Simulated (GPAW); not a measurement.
## Property calculation, with input and output: SnH$_{3}$O$_{2}$

The run: property calculation of SnH$_{3}$O$_{2}$, multiplicity 2. Method and program: PBE/real-space grid, UKS, scalar-relativistic datasets (GPAW 26.7.0).

The geometry comes from this level: PBE0-D4/def2-TZVP.

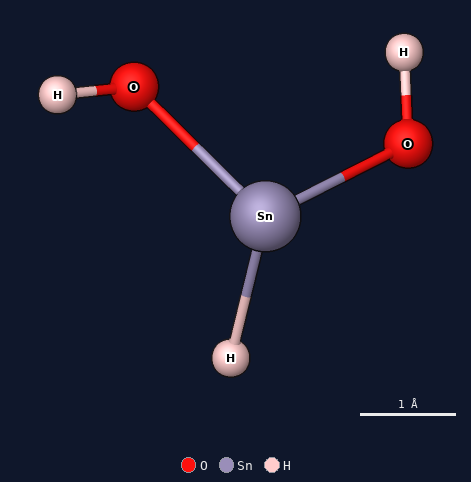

Fig. 1: The structure as given in the input (ball-and-stick view, seen at a tilt). Sticks mark near contacts.

The input (mol.py):
```python
import numpy as np
from ase import Atoms
from ase.units import Debye
from gpaw import GPAW

# Geometry
molecule = Atoms(['O', 'Sn', 'O', 'H', 'H', 'H'],
    positions=[[ -1.248300,  -0.684700,  -0.233400],
               [  0.417000,   0.302500,  -0.639600],
               [  1.413900,  -0.038300,   1.016700],
               [ -1.852000,  -0.783400,  -0.973600],
               [  0.128600,   2.026100,  -0.624300],
               [  1.182700,  -0.886000,   1.408100]])
molecule.center(vacuum=4.5)
molecule.set_initial_magnetic_moments([0.333333, 0.333333, 0.333333, 0.0, 0.0, 0.0])

# Calculator
gpaw_calc = GPAW(mode='fd',
                 xc='PBE',
                 symmetry='off',
                 h=0.18,
                 occupations={'name': 'fermi-dirac', 'width': 0.0, 'fixmagmom': True},
                 maxiter=150,
                 txt='-')
molecule.calc = gpaw_calc

energy = molecule.get_potential_energy()
print(f'Energy = {energy:.5f} eV')
forces = molecule.get_forces()
print('Forces (eV/Ang)')
for symbol, f in zip(molecule.symbols, forces):
    print(f'{symbol:2} {f[0]:9.4f} {f[1]:9.4f} {f[2]:9.4f}')
dipole = molecule.get_dipole_moment() / Debye
print(f'Dipole                  {np.linalg.norm(dipole):.3f} D')
print('Moments:', molecule.get_magnetic_moments().round(3))
```

Launch command:
```bash
python mol.py
```

The program's output:
```
__  _  _
 | _ |_)|_||  |
 |__||  | ||/\| - 26.7.0

units:  Angstrom and eV
cores:  1
OpenMP: False

Versions:
  Python: 3.12.14
  ASE:    3.29.0
  Numpy:  2.5.5
  Scipy:  1.18.1
  Libxc:  7.0.0

Input parameters:
  mode=FD(),
  h=0.18,
  maxiter=150,
  occupations=Occupations(name='fermi-dirac', width=0.0, fixmagmom=True),
  symmetry=Symmetry(point_group=False, time_reversal=False),
  xc=XC(name='PBE')

Diagonalizing LCAO Hamiltonian
Converting LCAO to fd mode
        .-----------------------------.
       /|                             |
      / |                             |
     /  |                             |
    /   |                             |
   /    |                             |
  /     |                             |
 *      |                             |
 |      |                             |
 |      |                             |
 |      |             HO              |
 |      |            H                |
 |      |       O    Sn               |
 |      |      H                      |
 |      .-----------------------------.
 |     /                             /
 |    /                             /
 |   /                             /
 |  /                             /
 | /                             /
 |/                             /
 *-----------------------------*

Atoms  # Å, Bohr magnetons
|   | symbol |        x |        y |        z |    initial magnetic moments |
|---|--------|----------|----------|----------|-----------------------------|
| 0 |      O | 5.103700 | 4.701300 | 5.240200 | ( 0.0000,  0.0000,  0.3333) |
| 1 |     Sn | 6.769000 | 5.688500 | 4.834000 | ( 0.0000,  0.0000,  0.3333) |
| 2 |      O | 7.765900 | 5.347700 | 6.490300 | ( 0.0000,  0.0000,  0.3333) |
| 3 |      H | 4.500000 | 4.602600 | 4.500000 | ( 0.0000,  0.0000,  0.0000) |
| 4 |      H | 6.480600 | 7.412100 | 4.849300 | ( 0.0000,  0.0000,  0.0000) |
| 5 |      H | 7.534700 | 4.500000 | 6.881700 | ( 0.0000,  0.0000,  0.0000) |

Unit cell  # Å
| periodic |         x |         y |         z |   lengths |    angles |
|----------|-----------|-----------|-----------|-----------|-----------|
|       no | 12.265900 |  0.000000 |  0.000000 | 12.265900 | 90.000000 |
|       no |  0.000000 | 11.912100 |  0.000000 | 11.912100 | 90.000000 |
|       no |  0.000000 |  0.000000 | 11.381700 | 11.381700 | 90.000000 |

Number of symmetries: 1
Symmetry operations  # r_c * U_cc + t_c -> r_c
|   | kind |            matrix            |
|---|------|------------------------------|
| 0 |  E   |  1, 0, 0,  0, 1, 0,  0, 0, 1 |

BZ-sampling:
  Number of BZ points: 1
  Number of IBZ points: 1

  Monkhorst-Pack size: [1, 1, 1]
  Monkhorst-Pack shift: [0, 0, 0]

K-points  # in reciprocal-cell coordinates
|   |                                coordinates |     weight |
|---|--------------------------------------------|------------|
| 0 | (  0.00000000,   0.00000000,   0.00000000) | 1.00000000 |

Uniform wave function grid shape: (np.int64(67), np.int64(67), np.int64(63))
Spin-components: 2 (collinear spins)
Bands:           20
Projectors:      25
Spin-degeneracy: 1
Datatype:        float64

  Storage: CPU
  Wave functions: 90_498_240 bytes (90_498_240 per core)

Parallelization:
  kpt:    1
  domain: 1
  band:   1

Density:
  Valence electrons: 29.0
  Components: 2
  Grid points: [68 68 64]
  Charge: 0.0  # |e|

Potential:
  Grid points: [68 68 64]

species:
  O:
    name:    Oxygen
    Z:       8.0
    valence: 6
    core:    2
    charge:  0.0  # [|e|]
    file:    O.PBE.gz
    compensation charges:
      type: gauss
      rc: 0.21  # [Å]
      lmax: 2
    cutoffs:
      filter: 1.17  # [Å]
      core: 0.83  # [Å]
    projectors
    | kind |    occ | energy [eV] | rcut [Å] |
    |------|--------|-------------|----------|
    |   2s |  2.000 |     -23.961 |    0.688 |
    |   2p |  4.000 |      -9.029 |    0.598 |
    |    s |        |       3.251 |    0.688 |
    |    p |        |      18.182 |    0.598 |
    |    d |        |       0.000 |    0.619 |

    Using partial waves for O as LCAO basis

  Sn:
    name:    Tin
    Z:       50.0
    valence: 14
    core:    36
    charge:  0.0  # [|e|]
    file:    Sn.PBE.gz
    compensation charges:
      type: gauss
      rc: 0.38  # [Å]
      lmax: 2
    cutoffs:
      filter: 2.23  # [Å]
      core: 2.35  # [Å]
    projectors
    | kind |    occ | energy [eV] | rcut [Å] |
    |------|--------|-------------|----------|
    |   5s |  2.000 |     -10.538 |    1.201 |
    |   5p |  2.000 |      -3.696 |    1.270 |
    |   4d | 10.000 |     -25.845 |    1.185 |
    |    s |        |      16.674 |    1.201 |
    |    p |        |      23.515 |    1.270 |
    |    d |        |       1.367 |    1.185 |

    Using partial waves for Sn as LCAO basis

  H:
    name:    Hydrogen
    Z:       1.0
    valence: 1
    core:    0
    charge:  0.0  # [|e|]
    file:    H.PBE.gz
    compensation charges:
      type: gauss
      rc: 0.15  # [Å]
      lmax: 2
    cutoffs:
      filter: 0.85  # [Å]
      core: 0.53  # [Å]
    projectors
    | kind |    occ | energy [eV] | rcut [Å] |
    |------|--------|-------------|----------|
    |   1s |  1.000 |      -6.494 |    0.476 |
    |    s |        |      20.717 |    0.476 |
    |    p |        |       0.000 |    0.476 |

    Using partial waves for H as LCAO basis

Reference energy: -172129.868396  # eV

eigensolver:
  PPCG
  Converge bands: occupied
  niter=2

density mixing:
  MSR1-Mixer
  Pratt-step length: 0.05
  Maximum mixing coefficient: 0.75
  Old densities: 10
  SVD Regularization: 0.005
  Good broyden scale: 1.0
  Trust region scale: 1.0
  Backstep threshold: 4.0
  History deletion threshold: 6.0
  Fourier metric: weight=20.0, sigma=0.015

occupation numbers:
  Fixed magnetic moment: 1.000
  # Zero width

FastPoissonSolver using
    Stencil: 6*3+1=19 point O(h^6) finite-difference Laplacian
    FFT axes: []
    FST axes: [np.int64(2), np.int64(0), np.int64(1)]

xc functional:
  name: PBE with 2 nearest neighbor stencil
interpolation: tri-quintic # 5. degree polynomial

Initialization done in: 15.446 s

convergence criteria:
- Maximum [total energy] change in last 3 cyles: 0.0005 eV / valence electron
- Maximum integral of absolute [dens]ity change: 0.0001 electrons / valence electron
- Maximum integral of absolute [eigenst]ate change: 4e-08 eV^2 / valence electron
maximum number of iterations: 150

SCF iterations
|iter     |     time |      energy | eigst |  dens |  magmom |
|---------|----------|-------------|-------|-------|---------|
|iter:   1| 00:00:27 |  -31.809129 | +0.86 |       |  +0.9947|
|iter:   2| 00:00:42 |  -30.682264 | -0.16 | -0.70 |  +0.9950|
|iter:   3| 00:00:54 |  -27.728751 | +0.29 | -0.75 |  +0.9975|
|iter:   4| 00:01:10 |  -27.716277 | -0.49 | -1.22 |  +0.9985|
|iter:   5| 00:01:25 |  -27.726146c| -1.36 | -1.45 |  +0.9997|
|iter:   6| 00:01:39 |  -27.728971c| -2.15 | -2.11 |  +0.9999|
|iter:   7| 00:01:55 |  -27.729317c| -2.96 | -2.47 |  +1.0000|
|iter:   8| 00:02:11 |  -27.729592c| -3.35 | -2.70 |  +1.0000|
|iter:   9| 00:02:27 |  -27.729624c| -4.00 | -3.29 |  +1.0000|
|iter:  10| 00:02:43 |  -27.729631c| -4.65 | -3.67 |  +1.0000|
|iter:  11| 00:02:58 |  -27.729632c| -5.10 | -4.09c|  +1.0000|
|iter:  12| 00:03:12 |  -27.729632c| -5.83 | -4.61c|  +1.0000|
|iter:  13| 00:03:29 |  -27.729632c| -6.36 | -5.01c|  +1.0000|
|iter:  14| 00:03:43 |  -27.729632c| -6.83 | -5.28c|  +1.0000|
|iter:  15| 00:03:55 |  -27.729632c| -7.33 | -5.57c|  +1.0000|
|iter:  16| 00:04:04 |  -27.729632c| -7.56c| -5.88c|  +1.0000|

Converged in 16 steps
SCF loop duration: 228.675 s (14.292 s/step)
Energy contributions relative to reference atoms: (reference = -172129.868396)

Energy contributions:
  Kinetic:          39.672545
  Coulomb:         -41.610961
  Zero:              0.815788
  External:          0.000000
  Xc:              -26.607005
  Entropy:           0.000000
  Spinorbit:         0.000000
  ----------------------------
  Free energy:     -27.729632
  Extrapolated:    -27.729632

dipole moment: (-0.125203, -0.064534, -0.447633)  # |e|*Ang

Total magnetic moment: (0.000000, 0.000000, 0.999999)

Local magnetic moments
|        x |        y |         z |
|----------|----------|-----------|
| 0.000000 | 0.000000 |  0.076602 |  # O    0
| 0.000000 | 0.000000 |  0.204581 |  # Sn   1
| 0.000000 | 0.000000 |  0.070092 |  # O    2
| 0.000000 | 0.000000 | -0.000716 |  # H    3
| 0.000000 | 0.000000 |  0.064842 |  # H    4
| 0.000000 | 0.000000 | -0.000687 |  # H    5

Fermi levels: -5.285, -4.286
Eigenvalues  # (at kpt = [0.000, 0.000, 0.000])
| band index |      eig [eV] | occ [0-1] |      eig [eV] | occ [0-1] |
|------------|---------------|-----------|---------------|-----------|
|          0 |       -26.596 |     1.000 |       -26.521 |     1.000 |
|        ... |               |           |               |           |
|          6 |       -23.530 |     1.000 |       -23.382 |     1.000 |
|          7 |       -13.210 |     1.000 |       -13.020 |     1.000 |
|          8 |       -11.564 |     1.000 |       -11.485 |     1.000 |
|          9 |       -10.173 |     1.000 |        -9.874 |     1.000 |
|         10 |        -8.606 |     1.000 |        -8.233 |     1.000 |
|         11 |        -8.143 |     1.000 |        -7.891 |     1.000 |
|         12 |        -7.547 |     1.000 |        -7.376 |     1.000 |
|         13 |        -7.278 |     1.000 |        -7.094 |     1.000 |
|         14 |        -5.285 |     1.000 |        -4.286 |     0.000 |
|         15 |        -1.370 |     0.000 |        -1.106 |     0.000 |
|         16 |        -1.045 |     0.000 |        -0.849 |     0.000 |
|         17 |        -0.250 |     0.000 |         0.049 |     0.000 |
|         18 |         0.307 |     0.000 |         0.701 |     0.000 |
|         19 |         0.690 |     0.000 |         0.802 |     0.000 |

Gap: 1.809 eV
Transition (v -> c):
  (s=1, k=0, n=13, [0.00, 0.00, 0.00]) -> (s=0, k=0, n=14, [0.00, 0.00, 0.00])
No difference between direct/indirect transitions
vacuum-level: 0.000  # V
Energy = -27.72963 eV

Forces  # eV/Ang
|        x |        y |        z |
|----------|----------|----------|
| -0.07461 | -0.18487 |  0.59503 |  # O    0
|  0.20816 |  0.07611 | -0.69582 |  # Sn   1
|  0.39109 |  0.48454 |  0.26751 |  # O    2
| -0.37022 | -0.06321 | -0.46599 |  # H    3
| -0.03604 |  0.24224 |  0.03920 |  # H    4
| -0.12398 | -0.51213 |  0.21871 |  # H    5

Force computation time: 0.529  # s
Forces (eV/Ang)
O    -0.0746   -0.1849    0.5950
Sn    0.2082    0.0761   -0.6958
O     0.3911    0.4845    0.2675
H    -0.3702   -0.0632   -0.4660
H    -0.0360    0.2422    0.0392
H    -0.1240   -0.5121    0.2187
Dipole                  2.254 D
Moments: [ 0.077  0.205  0.07  -0.001  0.065 -0.001]
```

Key numbers:

- outcome: converged
- energy relative to the program's reference atoms: −27.7296 eV
- largest force: 0.730 eV/Å
- dipole moment: 2.25 D
- hardware: 1 thread of AMD EPYC (Zen 3), 189 GiB of memory available, shared host
- wall time: 4.1 min
- peak memory: 1.1 GiB
